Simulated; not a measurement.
# Zr3Ti2C5: further runs on a relaxed guess

This session takes a relaxed cell of Zr3Ti2C5 and sets out to compute bands, density of states and charges, tighten the relaxation and test it by its phonons.

Program: an electronic-structure code. Level of theory: DFT PBE, scalar-relativistic, plane waves, PAW. These are calculated values, not measurements.

1 further run of the same task is left out (for a known fault of the program). Runs told in other sessions of the task aren't counted.

## (1) The starting structure

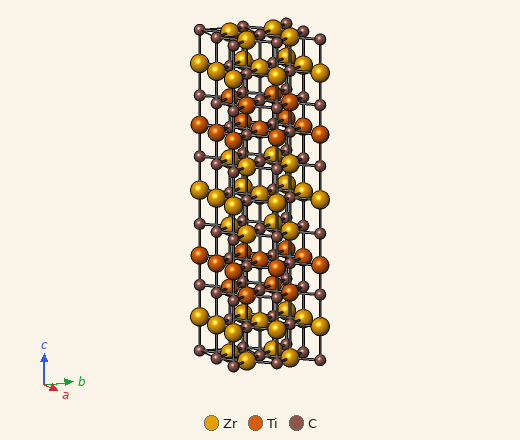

The starting structure, seen slightly off an axis (zirconium amber, titanium orange, carbon brown). 2×2×1 cells are drawn. Atoms on the faces are drawn again on the opposite ones. The cell drawn here is the conventional one.

As a file:

```
CELL_PARAMETERS angstrom
-1.62367 1.62367 11.38645
1.62367 -1.62367 11.38645
1.62367 1.62367 -11.38645
ATOMIC_POSITIONS crystal
Zr 0.10488 0.10488 0.00000
Zr 0.89512 0.89512 0.00000
Zr 0.50000 0.50000 0.00000
Ti 0.70364 0.70364 0.00000
Ti 0.29636 0.29636 0.00000
C 0.00000 0.00000 0.00000
C 0.60529 0.60529 0.00000
C 0.20463 0.20463 0.00000
C 0.79537 0.79537 0.00000
C 0.39471 0.39471 0.00000
```

The cell was relaxed beforehand at this level, from a generated guess; it is a trial structure. At a tolerance of 0.05 Å it has space group I4/mmm (No. 139); it has 12.01 Å³/atom, an uncorrected energy of -0.78 eV/atom over the elements.

## (2) Bands, states and charges

Contents of input.yaml:

```yaml
crystal:
  lattice:
    - [-1.6236683554, 1.6236683554, 11.3864470765]
    - [1.6236683554, -1.6236683554, 11.3864470765]
    - [1.6236683554, 1.6236683554, -11.3864470765]
  atoms:
    - { symbol: Zr, position: [0.1048847038, 0.1048847038, 0.0] }
    - { symbol: Zr, position: [0.8951152962, 0.8951152962, 0.0] }
    - { symbol: Zr, position: [0.5, 0.5, 0.0] }
    - { symbol: Ti, position: [0.7036358262, 0.7036358262, 0.0] }
    - { symbol: Ti, position: [0.2963641738, 0.2963641738, 0.0] }
    - { symbol: C, position: [0.0, 0.0, 0.0] }
    - { symbol: C, position: [0.6052948188, 0.6052948188, 0.0] }
    - { symbol: C, position: [0.2046286502, 0.2046286502, 0.0] }
    - { symbol: C, position: [0.7953713498, 0.7953713498, 0.0] }
    - { symbol: C, position: [0.3947051812, 0.3947051812, 0.0] }
basis:
  ecutwfc: 420
kpoints:
  mp_grid: { grid: [16, 16, 16] }
  band_path:
    path:
      - [[0.0, 0.0, 0.0], [0.0, 0.0, 0.5], [0.25, 0.25, 0.25], [0.0, 0.5, 0.0], [0.0, 0.0, 0.0], [0.5, 0.5, -0.5], [0.25508345, 0.74491655, -0.25508345]]
      - [[-0.25508345, 0.25508345, 0.25508345], [0.0, 0.0, 0.0]]
      - [[0.0, 0.0, 0.5], [-0.01016689, 0.01016689, 0.5]]
      - [[0.5, 0.5, -0.01016689], [0.5, 0.5, -0.5]]
    npoints: 14
hamiltonian:
  xc: pbe
scf:
  occupations: { method: gaussian, width: 0.1 }
  n_extra_bands: 25
output:
  forces: true
  stress: true
  eigenvalues: true
  populations: true
  dos: { projected: true, de: 0.02, nscf_kmesh: { grid: [20, 20, 20] } }
  bader: true
```

Launch:

```
> dft run input.yaml --threads 4 --pin off --max-ram 8192MiB --backend cpu --events-out ev --progress --plain --runs-dir out
```

The program printed:

```text
Warning: RAYON_NUM_THREADS=4 ignored (pool sized by the plan → 4); use --threads N
basis.fft_grid_basis auto: the FFT boxes are laid along the combinations [[1, 0, 1], [0, 1, 1], [0, 0, 1]] of the cell's own vectors, 3.247, 3.247 and 11.616 Å long. The dense box has 24×24×80 points. Along the cell's own vectors, as sized, it would have 80×80×80, 11.11 times as many. Of the 16 symmetry operations that the crystal satisfies within crystal.symmetry.tolerance (time reversal apart; of a slab, those that keep its plane) the dense box along the cell's own vectors carries 16, and the one as laid loses 12 of those. basis.fft_grid_basis: typed keeps the cell's own vectors: state it where this run's energies or levels are differenced outside the engine with another run's, or held beside a run that keeps those vectors.
scf.n_extra_bands = 25 over 40 filled bands (N_el = 80.0): the run solves 65 bands
Engine: dft, x86_64-unknown-linux-gnu
Pseudopotentials: kind: paw
Pseudopotential: Zr, paw, valence charge 12, recommended cutoff 420 eV (normal), Zr.paw
Pseudopotential: Ti, paw, valence charge 12, recommended cutoff 420 eV (normal), Ti.paw
Pseudopotential: C, paw, valence charge 4, recommended cutoff 420 eV (normal), C.paw
Functional definition: PBE
  parameter kappa = 0.804
  parameter beta = 0.06672455060314922
  exchange = pbe_x(kappa = kappa, mu = beta*pi^2/3)
  correlation = pbe_c(beta = beta)
Crystal: 10 atoms, lattice volume = 120.072 Å³
Basis set: ecut = 420 eV, 2339 PW (Γ), FFT grids on a1+a3, a2+a3, a3, exchange–correlation on 48×48×160 points (8 copies of the dense FFT grid, shifted against one another)
Bands: 65, of which v1, the nominal top of the filled ones, is band 40 counted from 1 (39 counted from 0)
Symmetry: 16 space group operations
Space group: I4/mmm (ITA 139), of the structure as read, at distance tolerance 4.9e-5 Å
k-points: 349 of 4096
Non-local potential: Zr, projectors of the file, l = 0: 3, l = 1: 2, l = 2: 2, l = 3: 2
Non-local potential: Ti, projectors of the file, l = 0: 3, l = 1: 2, l = 2: 3, l = 3: 1
Non-local potential: C, projectors of the file, l = 0: 2, l = 1: 2, l = 2: 1
PAW form: soft (Blöchl's): semilocal exchange-correlation on the pseudo side does not see the compensation charge
PAW one-centre angular grid: Zr, 590 points (default); XC on 64 Gauss nodes
PAW one-centre angular grid: Ti, 590 points (default); XC on 64 Gauss nodes
PAW one-centre angular grid: C, 110 points (default); XC on 64 Gauss nodes
Initial density: superposition of atomic densities (neutral atoms: chi_scale 0, normalization atom), corrected by the library's trained network
Initial wavefunctions: pseudopotential atomic-orbital guess
Functional: x = pbe(κ = 0.804, μ = 0.2195149727645171), c = pbe(β = 0.06672455060314922)
SCF iter   1: F=—  HF=-18813.369886 eV  |F-HF|=—  |Δ(HF+E_count)|=         —  Δρ=4.03e-3  dr2=1.25e-1  ethr=1.77e-3  ⟨swp⟩=5.0  Hψ=79686  notcnv=0  defer=1111
preconditioner: auto → Kerker (q_TF=auto, 2.550 Å⁻¹)  [metal: Δε(μ)=0.007 eV  Ē_g=8.904 eV  σ=0.100 eV  W_gap=0.04  n_scr=32 (ndim 8)  ℏωp=21.4 eV  f_vac=0.000  D(μ)=1.61/eV (n_scr^D=4)]
SCF iter   2: F=—  HF=-18813.365159 eV  |F-HF|=—  |Δ(HF+E_count)|=   4.73e-3  Δρ=2.41e-3  dr2=6.24e-2  ethr=1.57e-4  ⟨swp⟩=1.0  Hψ=26175  notcnv=0  defer=1902
SCF iter   3: F=—  HF=-18813.361074 eV  |F-HF|=—  |Δ(HF+E_count)|=   4.08e-3  Δρ=4.56e-4  dr2=3.47e-3  ethr=7.80e-5  ⟨swp⟩=1.3  Hψ=16932  notcnv=0  defer=1902
SCF iter   4: F=—  HF=-18813.360791 eV  |F-HF|=—  |Δ(HF+E_count)|=   2.83e-4  Δρ=1.86e-4  dr2=1.55e-4  ethr=4.34e-6  ⟨swp⟩=1.3  Hψ=16945  notcnv=0  defer=1902
SCF iter   5: F=—  HF=-18813.360773 eV  |F-HF|=—  |Δ(HF+E_count)|=   1.88e-5  Δρ=4.98e-5  dr2=1.07e-5  ethr=1.94e-7  ⟨swp⟩=2.2  Hψ=21225  notcnv=0  defer=1902
SCF iter   6: F=—  HF=-18813.360797 eV  |F-HF|=—  |Δ(HF+E_count)|=   2.40e-5  Δρ=1.26e-5  dr2=2.97e-7  ethr=1.34e-8  ⟨swp⟩=2.0  Hψ=26637  notcnv=0  defer=1937
SCF iter   7: F=-18813.360797 eV  HF=-18813.360797 eV  |F-HF|=2.25e-8  |Δ(HF+E_count)|=   2.15e-9  Δρ=3.57e-6  dr2=2.73e-8  ethr=1.25e-10  ⟨swp⟩=9.4  Hψ=90485  notcnv=0
SCF 1 converged in 7 iterations: F = -18813.360797 eV  dr2 = 2.73e-8
NSCF: frozen V_eff on 130 k-points
NSCF: frozen V_eff on 641 k-points
SCF converged after 7 iterations
Free energy (F): -18813.360797 eV
Harris-Foulkes:  -18813.360797 eV  (|F-HF|=2.25e-8)
Internal energy: -18813.353056 eV  (E = F + TS)
E sigma→0 (E₀):  -18813.356926 eV
Entropy (-TS):   -0.007741 eV (-0.774 meV/atom)
Fermi energy:    14.577879 eV
--- Per-component energies (eV) ---
  E_band       = -385.450942
  E_kinetic    = 1990.076305
  E_local      = -3495.589971  (includes V_loc(G=0)·N_el)
  E_nonlocal   = 377.605112
  E_hartree    = 1236.892031
  E_xc         = -928.388654
  E_vxc        = -1125.487007  (∫ρ·V_xc dr)
  E_paw        = -11445.989858  (= ΣΔE_a)
  E_vpaw       = -605.840170  (= ΣTr[D̂ρ^β])
  E_aug_tail   = 0.000364  (compensation charges beyond the density's cutoff)
  E_ewald      = -6547.958386
  E_smearing   = -0.007741  (= −TS)
  E_closure    = 0.000000  (closes the sum)
  Σ components = -18813.360797   (vs F -18813.360797, Δ=0.00e0)
--- Forces (eV/Å), atoms counted from 1 ---
  atom   1  Zr     0.00000000     0.00000000    -0.00110357
  atom   2  Zr    -0.00000000    -0.00000000     0.00110357
  atom   3  Zr     0.00000000     0.00000000     0.00000000
  atom   4  Ti     0.00000000     0.00000000     0.00315813
  atom   5  Ti     0.00000000     0.00000000    -0.00315813
  atom   6  C      0.00000000     0.00000000    -0.00000000
  atom   7  C     -0.00000000     0.00000000    -0.00037148
  atom   8  C     -0.00000000     0.00000000     0.00304668
  atom   9  C     -0.00000000     0.00000000    -0.00304668
  atom  10  C      0.00000000     0.00000000     0.00037148
  max |Σ_I F_I| component: 3.35e-18 eV/Å
--- Stress (GPa, compression-positive) ---
       -0.001073       0.000000       0.000000
        0.000000      -0.001073      -0.000000
       -0.000000       0.000000       0.002729
  P = ⅓ Tr σ = 0.0002 GPa (0.002 kbar)
--- Band table (eV; the first three rows and the last of 349) ---
  k-point 0: bands = ["-42.2605", "-42.2229", "-33.3680", "-33.2666", "-33.2412", "-18.5285", "-18.4944", "-18.4944", "-18.4174", "-18.4174", "-18.3682", "-11.7935", "-11.4904", "-11.3093", "-11.3093", "-11.2250", "-11.1762", "-11.1762", "-11.1026", "-11.1026", "2.9166", "3.9183", "3.9385", "4.3549", "4.7978", "11.5002", "11.6864", "11.7869", "11.8180", "12.9808", "13.1760", "13.8604", "13.8604", "14.1367", "14.1367", "14.3912", "14.4034", "14.4622", "14.4622", "14.6321", "14.6321", "15.4907", "15.5140", "15.5140", "15.6995", "15.7189", "15.7189", "16.0311", "16.6024", "16.6316", "17.9142", "17.9142", "17.9267", "18.1043", "18.1043", "18.4815", "18.9656", "19.2113", "19.2113", "19.8858", "20.2104", "20.3110", "20.3110", "21.8232", "22.6046"]
  k-point 1: bands = ["-42.2589", "-42.2228", "-33.3630", "-33.2630", "-33.2392", "-18.5296", "-18.4999", "-18.4996", "-18.4210", "-18.4209", "-18.3659", "-11.7840", "-11.5104", "-11.3299", "-11.3025", "-11.2664", "-11.1945", "-11.1574", "-11.1295", "-11.1184", "3.0277", "4.0345", "4.0462", "4.4602", "4.8642", "11.4781", "11.6156", "11.7220", "11.7469", "12.7923", "12.8253", "13.5309", "13.5348", "13.5967", "13.7018", "13.9479", "14.0726", "14.5645", "14.6220", "14.8674", "14.9799", "15.0077", "15.0690", "15.1763", "15.4720", "16.2665", "16.3331", "16.3537", "16.8850", "17.0036", "17.9179", "17.9414", "18.0376", "18.0447", "18.6057", "19.1380", "19.1470", "19.1940", "19.6382", "20.0666", "20.2867", "20.2899", "20.5630", "22.0688", "22.8152"]
  k-point 2: bands = ["-42.2545", "-42.2224", "-33.3489", "-33.2530", "-33.2334", "-18.5345", "-18.5143", "-18.5127", "-18.4316", "-18.4289", "-18.3621", "-11.7588", "-11.5571", "-11.3882", "-11.3339", "-11.2994", "-11.2462", "-11.1955", "-11.1632", "-11.1508", "3.3333", "4.3460", "4.3511", "4.7382", "5.0388", "11.3821", "11.4058", "11.5237", "11.5479", "12.3248", "12.4999", "12.8119", "12.8538", "13.0384", "13.0553", "13.0567", "13.0730", "13.1787", "14.5436", "14.5643", "14.9140", "15.4173", "15.6380", "16.0286", "16.1057", "16.5011", "16.7607", "17.2151", "17.3449", "17.5405", "17.9405", "17.9502", "18.2481", "18.4368", "18.9615", "19.3217", "19.6838", "19.7673", "20.0258", "20.2205", "20.5060", "20.6313", "21.4701", "22.8708", "22.9720"]
  k-point 348: bands = ["-42.2605", "-42.2229", "-33.3680", "-33.2666", "-33.2412", "-18.5285", "-18.4944", "-18.4944", "-18.4174", "-18.4174", "-18.3682", "-11.7940", "-11.4892", "-11.3093", "-11.3093", "-11.2257", "-11.1763", "-11.1763", "-11.1026", "-11.1026", "3.1135", "3.3416", "4.3081", "4.3984", "4.7937", "11.0340", "11.1139", "12.1143", "12.8710", "13.5921", "13.6543", "13.6689", "13.7226", "13.8543", "13.8543", "14.1511", "14.1511", "14.6291", "14.6291", "14.6871", "14.6871", "14.8319", "14.8319", "15.1033", "15.2033", "16.0320", "16.5820", "16.5820", "16.5996", "17.2668", "17.2668", "17.8764", "17.9397", "18.0917", "18.0917", "18.4615", "18.9744", "19.3603", "19.5673", "19.5673", "20.2172", "20.2172", "20.3639", "22.0245", "22.3547"]
--- Löwdin populations: 10 sites ---
  site symbol       q [e]
     0     Zr     11.2836
     1     Zr     11.2836
     2     Zr     11.2575
     3     Ti     11.0925
     4     Ti     11.0925
     5      C      4.7123
     6      C      4.7289
     7      C      4.7949
     8      C      4.7949
     9      C      4.7289
  spilling = 0.002881 (of n_electrons = 80.000000)
--- Bader charges: 10 sites ---
  site symbol  charge [e]  shift [e]
     0     Zr      1.8868     0.0012
     1     Zr      1.8868     0.0012
     2     Zr      1.8690     0.0012
     3     Ti      1.7044     0.0006
     4     Ti      1.7044     0.0006
     5      C     -1.8685     0.0012
     6      C     -1.8473     0.0011
     7      C     -1.7442     0.0006
     8      C     -1.7442     0.0006
     9      C     -1.8472     0.0011
  estimated error of the sums over rays = 5.1e-4 e
```

It took 67 s on 4 threads of Intel Xeon 6975P-C (Granite Rapids), shared host; peak memory 3.1 GiB.

Per atom:

```tsv
atom	Löwdin electrons	Bader charge (e)	Bader volume (Å³)
Zr1	11.28	+1.89	11.4
Zr2	11.28	+1.89	11.4
Zr3	11.26	+1.87	11.6
Ti4	11.09	+1.70	8.7
Ti5	11.09	+1.70	8.7
C6	4.71	-1.87	13.6
C7	4.73	-1.85	13.5
C8	4.79	-1.74	13.8
C9	4.79	-1.74	13.8
C10	4.73	-1.85	13.5
```

The Löwdin counts miss 0.23 of the 80 electrons, which the atomic orbitals do not span, so they are no charges.

From bands.tsv, the levels nearest the Fermi level at the path's corners, in eV from the Fermi level:

```tsv
point	band 37	band 38	band 39	band 40	band 41	band 42	band 43	band 44
Γ	-0.17	-0.12	-0.12	0.05	0.05	0.91	0.94	0.94
X	-1.63	-1.19	-1.10	-0.01	0.12	0.84	0.98	2.25
P	-1.71	-1.71	-0.42	-0.32	0.35	0.35	1.63	1.63
N	-2.45	-2.42	-2.36	-2.18	2.12	2.17	2.38	2.41
Γ	-0.17	-0.12	-0.12	0.05	0.05	0.91	0.94	0.94
M	-0.43	0.05	0.05	0.11	0.11	0.25	0.25	0.53
S	-2.45	-2.42	-2.33	-2.20	2.14	2.16	2.37	2.41
S0	-2.45	-2.42	-2.33	-2.20	2.14	2.16	2.37	2.41
Γ	-0.17	-0.12	-0.12	0.05	0.05	0.91	0.94	0.94
X	-1.63	-1.19	-1.10	-0.01	0.12	0.84	0.98	2.25
R	-1.63	-1.19	-1.10	0.00	0.10	0.84	0.98	2.24
G	-1.63	-1.19	-1.10	0.00	0.10	0.84	0.98	2.24
M	-0.43	0.05	0.05	0.11	0.11	0.25	0.25	0.53
```

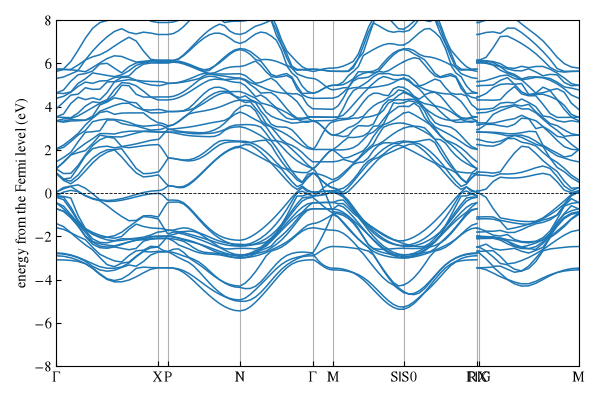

Bands along the path. Deeper bands lie below the window drawn.

States per cell in windows of 1 eV, from dos.tsv and pdos.tsv (zero at the Fermi level):

| from | to | total | Zr 4d | Ti 3d | C 2p |
| --- | --- | --- | --- | --- | --- |
| -8 | -7 | 0.00 | 0.00 | 0.00 | 0.00 |
| -7 | -6 | 0.00 | 0.00 | 0.00 | 0.00 |
| -6 | -5 | 0.34 | 0.09 | 0.03 | 0.16 |
| -5 | -4 | 3.19 | 0.74 | 0.36 | 1.59 |
| -4 | -3 | 5.01 | 1.01 | 0.54 | 2.85 |
| -3 | -2 | 13.27 | 3.40 | 2.20 | 7.07 |
| -2 | -1 | 6.13 | 1.54 | 1.34 | 3.05 |
| -1 | 0 | 2.08 | 0.43 | 0.35 | 1.23 |
| 0 | 1 | 2.21 | 0.53 | 0.74 | 0.86 |
| 1 | 2 | 4.49 | 1.18 | 2.32 | 0.84 |
| 2 | 3 | 7.93 | 1.61 | 4.96 | 1.06 |
| 3 | 4 | 7.03 | 2.58 | 2.78 | 1.32 |
| 4 | 5 | 7.18 | 3.94 | 1.37 | 1.34 |
| 5 | 6 | 8.93 | 4.82 | 1.46 | 1.95 |

Below -8 eV lie 50 or so more states.

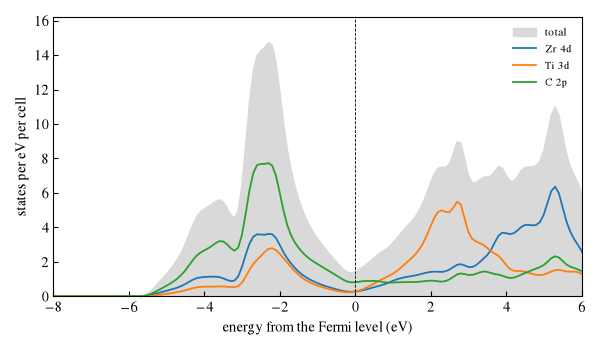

Total and projected density of states, smoothed over about 0.40 eV.

## (3) Changed: hubbard.sites [{species: Zr, l: d, u_eff: 6.0}], hubbard.double_counting amf, accuracy high, ecutwfc left out

Contents of input.yaml:

```yaml
crystal:
  lattice:
    - [-1.6236683554, 1.6236683554, 11.3864470765]
    - [1.6236683554, -1.6236683554, 11.3864470765]
    - [1.6236683554, 1.6236683554, -11.3864470765]
  atoms:
    - { symbol: Zr, position: [0.1048847038, 0.1048847038, 0.0] }
    - { symbol: Zr, position: [0.8951152962, 0.8951152962, 0.0] }
    - { symbol: Zr, position: [0.5, 0.5, 0.0] }
    - { symbol: Ti, position: [0.7036358262, 0.7036358262, 0.0] }
    - { symbol: Ti, position: [0.2963641738, 0.2963641738, 0.0] }
    - { symbol: C, position: [0.0, 0.0, 0.0] }
    - { symbol: C, position: [0.6052948188, 0.6052948188, 0.0] }
    - { symbol: C, position: [0.2046286502, 0.2046286502, 0.0] }
    - { symbol: C, position: [0.7953713498, 0.7953713498, 0.0] }
    - { symbol: C, position: [0.3947051812, 0.3947051812, 0.0] }
kpoints:
  mp_grid: { grid: [16, 16, 16] }
hamiltonian:
  xc: pbe
  hubbard: { sites: [{ species: Zr, l: d, u_eff: 6.0 }], double_counting: amf }
scf:
  occupations: { method: gaussian, width: 0.1 }
output:
  forces: true
  eigenvalues: true
  stress: true
accuracy: high
```

Launch:

```
> dft run input.yaml --threads 4 --pin off --max-ram 8192MiB --backend cpu --events-out ev --progress --plain --runs-dir out
```

The program printed, shortened:

```text
Warning: RAYON_NUM_THREADS=4 ignored (pool sized by the plan → 4); use --threads N
[...]
Zr: projections on atomic orbitals take those of the free atom [Ar 3d10] 4s2 4p6 4d2 5s2, of charge +0.00 (hamiltonian.pseudopotentials.projection_atoms); the dataset's partial waves leave at most 4.4e-6 of an orbital's norm unspanned inside its sphere
[...]
  atom   5  Ti     0.00000000    -0.00000000    -0.13452084
  atom   6  C      0.00000000     0.00000000     0.00000000
  atom   7  C     -0.00000000    -0.00000000    -0.07735897
  atom   8  C      0.00000000     0.00000000    -0.08924758
[...]
--- Stress (GPa, compression-positive) ---
        0.176924       0.000000      -0.000000
        0.000000       0.176924      -0.000000
       -0.000000       0.000000       0.762083
  P = ⅓ Tr σ = 0.3720 GPa (3.720 kbar)
--- Band table (eV; the first three rows and the last of 349) ---
[...]
Occupation matrices written to <dir>
```

Wall time 37 s (4 threads of Intel Xeon 6975P-C (Granite Rapids), shared host); peak memory 3.3 GiB.

```tsv
run	ending	energy change	pressure (GPa)	gap (eV)	force (eV/Å)	cycles	time
step 2	converged	0	0.0	0.00	0.00	7	67 s
variant	converged	-36.0 meV/atom (Hubbard term changed: no physical gain or loss)	0.4	0.00	0.13	14	37 s
```

Changing the Hubbard U, double counting of the Hubbard term and accuracy level moves the energy by -36.0 meV/atom, and the pressure goes from 0.0 to 0.4 GPa and the largest force goes from 0.00 to 0.13 eV/Å. The U term adds an energy of its own, so the shift says nothing about which run is better.

[end of part 1 of 3]
